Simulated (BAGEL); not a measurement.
# RI-MP2/6-31G(d) (density fitting with qzvpp-jkfit, spherical functions) run of C2H2F2Si (SMILES C#C[SiH](F)F)

What is the energy change on altering one bond length of C2H2F2Si at RI-MP2/6-31G* (density fitting with qzvpp-jkfit, spherical functions)? 

The results are computed with BAGEL 1.2.2.

20 further runs of the same task are left out: 20 set aside as unsound or not needed.

## (1) The structure to begin with

C2H2F2Si: 7 atoms, total charge 0, spin state singlet. SMILES: `C#C[SiH](F)F`. The coordinates come from a PBE0-D4/def2-TZVP relaxation.

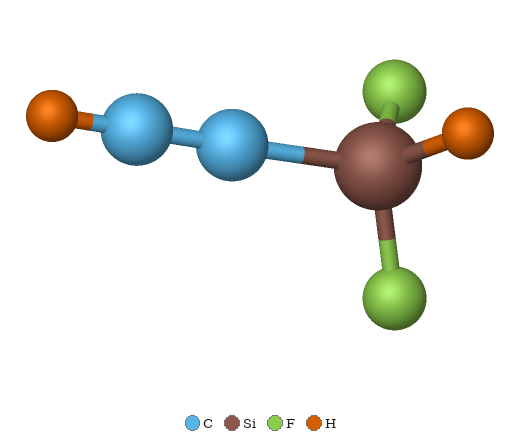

The structure, seen from a chosen angle (carbon blue, silicon brown, fluorine green, hydrogen orange).

## (2) The energy at RI-MP2/6-31G(d) (density fitting with qzvpp-jkfit, spherical functions)

Input file input.json:

```json
{ "bagel": [

{
  "title": "molecule",
  "basis": "6-31gs.json",
  "df_basis": "qzvpp-jkfit",
  "angstrom": true,
  "geometry": [
    { "atom": "C", "xyz": [    0.018800,    0.918500,    1.732500 ] },
    { "atom": "C", "xyz": [   -0.002200,    0.352300,    0.669000 ] },
    { "atom": "Si", "xyz": [    0.043800,   -0.502700,   -0.922800 ] },
    { "atom": "F", "xyz": [   -0.825500,   -1.820800,   -0.828400 ] },
    { "atom": "F", "xyz": [   -0.609800,    0.422400,   -2.027000 ] },
    { "atom": "H", "xyz": [    0.030200,    1.420300,    2.673700 ] },
    { "atom": "H", "xyz": [    1.406000,   -0.858000,   -1.342700 ] }
  ]
},
{ "title": "hf" },
{ "title": "mp2", "ncore": 9 }

]}
```

The basis set 6-31G* is read from a file made from the Basis Set Exchange's data (not shown).

On the command line:

```
$ BAGEL_NUM_THREADS=1 BAGEL input.json > input.out
```

The log of the run:

```text
* using 1 threads per process

  ===============================================================
  ===============================================================

  *** Geometry ***

  { "atom" : "C", "xyz" : [      0.035527,      1.735713,      3.273951 ] },
  { "atom" : "C", "xyz" : [     -0.004157,      0.665751,      1.264227 ] },
  { "atom" : "Si", "xyz" : [      0.082770,     -0.949965,     -1.743839 ] },
  { "atom" : "F", "xyz" : [     -1.559969,     -3.440813,     -1.565449 ] },
  { "atom" : "F", "xyz" : [     -1.152355,      0.798220,     -3.830475 ] },
  { "atom" : "H", "xyz" : [      0.057070,      2.683978,      5.052561 ] },
  { "atom" : "H", "xyz" : [      2.656955,     -1.621385,     -2.537335 ] },

  Number of auxiliary basis functions:      468

  Since a DF basis is specified, we compute 2- and 3-index integrals:
    o Being stored without compression. Storage requirement is 0.023 GB

  Number of basis functions:       78
  Number of electrons      :       46

    * METHOD: MOLECULE                             0.23

  *** RHF ***

  === Nuclear Repulsion ===
   210.9345430132

      * DIIS with orbital gradients will be used.

  === RHF iteration (6-31gs.json) ===
      0       -564.53288898          0.02283457           0.06
      1       -564.69805751          0.01321721           0.06
      2       -564.76968268          0.00165859           0.06
      3       -564.77095244          0.00064377           0.06
      4       -564.77112287          0.00015780           0.06
      5       -564.77113315          0.00002513           0.06
      6       -564.77113362          0.00000808           0.06
      7       -564.77113370          0.00000270           0.06
      8       -564.77113371          0.00000147           0.06
      9       -564.77113371          0.00000089           0.05
     10       -564.77113371          0.00000041           0.06
     11       -564.77113371          0.00000017           0.06
     12       -564.77113371          0.00000005           0.05
     13       -564.77113371          0.00000002           0.05
     14       -564.77113371          0.00000001           0.06
    * SCF iteration converged.

    * Permanent dipole moment:
           (   -0.546411,    -0.345447,    -0.745300) a.u.

    * METHOD: HF                                   1.00

  *** RHF ***

  === Nuclear Repulsion ===
   210.9345430132

      * DIIS with orbital gradients will be used.

  === RHF iteration (6-31gs.json) ===
      0       -564.77113371          0.00000000           0.06
    * SCF iteration converged.

    * Permanent dipole moment:
           (   -0.546411,    -0.345447,    -0.745300) a.u.

  === DF-MP2 calculation ===

    * freezing 9 orbitals
    * 3-index integral transformation done
    * assembly done

      MP2 correlation energy:   -0.6614018358      0.04

      MP2 total energy:       -565.4325355485

    * METHOD: MP2                                  0.16

  ===============================================================
```

Wall time 1.5 s (1 thread of Arm Neoverse V1, shared host); peak memory 0.11 GiB.

## (3) The distorted shape

Input file job.json:

```json
{ "bagel": [

{
  "title": "molecule",
  "basis": "6-31gs.json",
  "df_basis": "qzvpp-jkfit",
  "angstrom": "true",
  "geometry": [
    { "atom": "C", "xyz": [    0.005000,    1.174991,    2.210024 ] },
    { "atom": "C", "xyz": [   -0.016000,    0.608791,    1.146524 ] },
    { "atom": "Si", "xyz": [    0.043800,   -0.502700,   -0.922800 ] },
    { "atom": "F", "xyz": [   -0.825500,   -1.820800,   -0.828400 ] },
    { "atom": "F", "xyz": [   -0.609800,    0.422400,   -2.027000 ] },
    { "atom": "H", "xyz": [    0.016400,    1.676791,    3.151224 ] },
    { "atom": "H", "xyz": [    1.406000,   -0.858000,   -1.342700 ] }
  ]
},
{
  "title": "hf"
},
{
  "title": "mp2",
  "ncore": 9
}

]}
```

The basis set 6-31G* is read from a file made from the Basis Set Exchange's data (not shown).

On the command line:

```
$ BAGEL_NUM_THREADS=1 BAGEL job.json > job.out
```

The log of the run:

```text
* using 1 threads per process

  ===============================================================
  ===============================================================

  *** Geometry ***

  { "atom" : "C", "xyz" : [      0.009449,      2.220411,      4.176340 ] },
  { "atom" : "C", "xyz" : [     -0.030236,      1.150448,      2.166616 ] },
  { "atom" : "Si", "xyz" : [      0.082770,     -0.949965,     -1.743839 ] },
  { "atom" : "F", "xyz" : [     -1.559969,     -3.440813,     -1.565449 ] },
  { "atom" : "F", "xyz" : [     -1.152355,      0.798220,     -3.830475 ] },
  { "atom" : "H", "xyz" : [      0.030992,      3.168676,      5.954950 ] },
  { "atom" : "H", "xyz" : [      2.656955,     -1.621385,     -2.537335 ] },

  Number of auxiliary basis functions:      468

  Since a DF basis is specified, we compute 2- and 3-index integrals:
    o Being stored without compression. Storage requirement is 0.023 GB

  Number of basis functions:       78
  Number of electrons      :       46

    * METHOD: MOLECULE                             0.22

  *** RHF ***

  === Nuclear Repulsion ===
   197.5998813238

      * DIIS with orbital gradients will be used.

  === RHF iteration (6-31gs.json) ===
      0       -564.42578855          0.02424991           0.06
      1       -564.61594148          0.01433103           0.05
      2       -564.70090304          0.00177547           0.05
      3       -564.70265569          0.00071291           0.05
      4       -564.70289580          0.00016396           0.05
      5       -564.70290960          0.00004602           0.05
      6       -564.70291139          0.00001341           0.05
      7       -564.70291164          0.00000267           0.05
      8       -564.70291165          0.00000111           0.05
      9       -564.70291165          0.00000044           0.05
     10       -564.70291165          0.00000018           0.05
     11       -564.70291165          0.00000009           0.05
     12       -564.70291165          0.00000005           0.05
     13       -564.70291165          0.00000003           0.05
     14       -564.70291165          0.00000001           0.05
    * SCF iteration converged.

    * Permanent dipole moment:
           (   -0.603673,     0.112884,     0.102162) a.u.

    * METHOD: HF                                   0.96

  *** RHF ***

  === Nuclear Repulsion ===
   197.5998813238

      * DIIS with orbital gradients will be used.

  === RHF iteration (6-31gs.json) ===
      0       -564.70291165          0.00000000           0.05
    * SCF iteration converged.

    * Permanent dipole moment:
           (   -0.603673,     0.112884,     0.102162) a.u.

  === DF-MP2 calculation ===

    * freezing 9 orbitals
    * 3-index integral transformation done
    * assembly done

      MP2 correlation energy:   -0.6659014879      0.04

      MP2 total energy:       -565.3688131394

    * METHOD: MP2                                  0.16

  ===============================================================
```

Wall time 1.5 s (1 thread of Arm Neoverse V1, shared host); peak memory 0.11 GiB.

## (4) Summary of results

At RI-MP2/6-31G* (density fitting with qzvpp-jkfit, spherical functions), 9 core orbitals frozen:

```
                                                          quantity          value
                                         first shape: total energy  -565.43254 Eh
          first shape: correlation energy (9 core orbitals frozen)     -661.4 mEh
                                     distorted shape: total energy  -565.36881 Eh
      distorted shape: correlation energy (9 core orbitals frozen)     -665.9 mEh
energy change with the C2–Si3 bond stretched from 1.807 to 2.350 Å       1.734 eV
```

What this shows: With the C2–Si3 bond stretched from 1.807 to 2.350 Å the energy rises by 1.73 eV (40 kcal/mol). The first shape isn't relaxed at this level, so the change isn't measured from a minimum.
